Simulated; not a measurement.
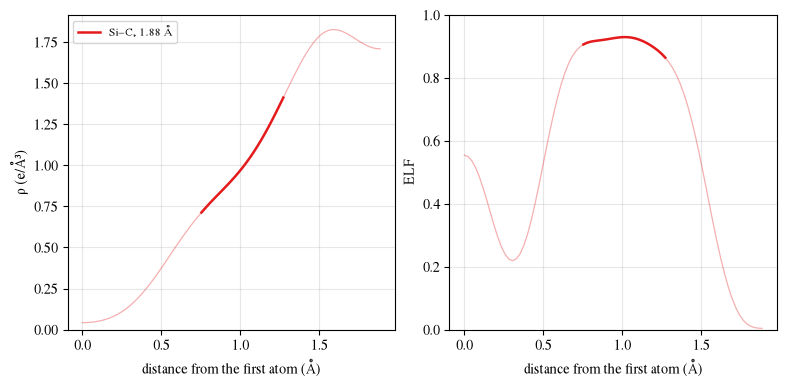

SiC. Valence charge density (pseudo) and ELF along straight lines between neighbouring atoms. Thin, pale parts lie inside the atomic spheres.

Space group P6₃mc; a generated structure, not necessarily the stable one.

These are results of DFT r2SCAN, scalar-relativistic, plane waves, PAW, not measurements.

The density is the valence pseudo-density of a PAW calculation; it isn't the true density close to the nuclei.

Input file:

```
crystal:
  lattice:
    - [3.08, 0.0, 0.0]
    - [-1.54, 2.6673582437, 0.0]
    - [0.0, 0.0, 10.08]
  atoms:
    - { symbol: Si, position: [0.0, 0.0, 0.0] }
    - { symbol: C, position: [0.0, 0.0, 0.1875] }
    - { symbol: Si, position: [0.3333333333, 0.6666666667, 0.25] }
    - { symbol: C, position: [0.3333333333, 0.6666666667, 0.4375] }
    - { symbol: Si, position: [0.6666666667, 0.3333333333, 0.5] }
    - { symbol: C, position: [0.6666666667, 0.3333333333, 0.6875] }
    - { symbol: Si, position: [0.3333333333, 0.6666666667, 0.75] }
    - { symbol: C, position: [0.3333333333, 0.6666666667, 0.9375] }
scf:
  occupations: { method: fixed }
output:
  forces: true
  stress: true
  eigenvalues: true
  write_density: true
  write_potential: true
  elf: true
  volumetric_format: npy
hamiltonian:
  xc: r2scan
kpoints:
  mp_grid: { grid: [12, 12, 3] }
basis:
  ecutwfc: 560
relax:
  f_tol: 0.002
  max_steps: 60
  cell: { stress_tol: 0.01 }
```

Run with:

```sh
dft run input.yaml --threads 4 --pin off --max-ram 10240MiB --backend cpu --events-out ev --progress --plain --runs-dir out
```

Below, planes, directions and counts refer to the conventional cell (a = 3.08 Å, b = 3.08 Å, c = 10.08 Å, α = 90.00°, β = 90.00°, γ = 120.00°).

The fields are those of the relaxed geometry.

> What kind of bonding do the profiles show?

Si–C (1.88 Å): ρ is about 0.91 e/Å³ halfway; the ELF peaks at about 0.95 between the atoms; localised, covalent bonding.

The r2SCAN cell relaxation behind this (8 atoms in its input) needed 31 s on 4 threads of Arm Neoverse V2, with a peak memory of 0.56 GiB. The host was shared, and the program was a development build.
